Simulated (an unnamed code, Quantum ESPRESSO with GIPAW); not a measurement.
# Telling kinds of phosphorus apart in Si₇P₆O₂₉ glass

Phosphosilicate glass of composition Si₇P₆O₂₉, as a cell of 42 atoms that classical molecular dynamics quenched from the melt and PBE relaxed. Each point is one P atom, with its shielding from a GIPAW calculation (PBE, Quantum ESPRESSO) and the mean angle at its bridging oxygens. Qⁿ stands for a tetrahedron with n bridging oxygens.

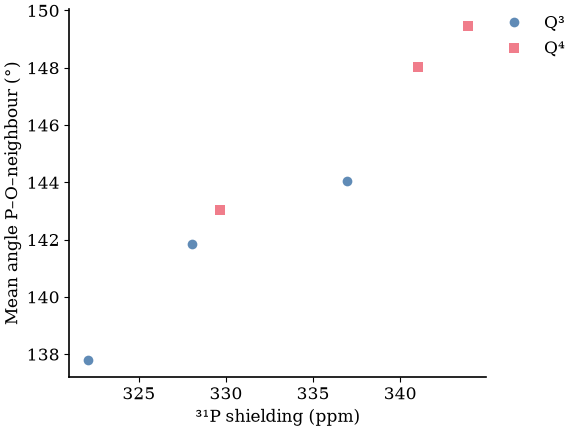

Q³ averages 329.0 ppm and Q⁴ 338.2 ppm. They overlap on this axis, so a line's position alone doesn't always tell them apart. Within each kind the shielding rises as the angle opens, by 2.24 ppm a degree (correlation 0.98). With so few atoms and so fast a quench the model tells how the surroundings show in the spectrum, not how common each is in a real glass.

Wall times in the study that this comes from, which may hold more runs than are used here (PBE, Si7P6O29, 42 atoms), on shared hosts:

| program | run | k-mesh | cutoff | hardware | wall time |
| --- | --- | --- | --- | --- | --- |
| unnamed code | cell relaxation | 2×2×2 | 420 eV | 4 threads of Arm Neoverse V1 | 8 min |
| unnamed code | SCF and fields at the nuclei | 2×2×2 | 420 eV | 4 threads of Arm Neoverse V1 | 25 s |

Each time is that of one step. Some steps read the files of earlier runs, which need not all be listed here.

[This study's Quantum ESPRESSO runs used a patched development version (8.0dev).]
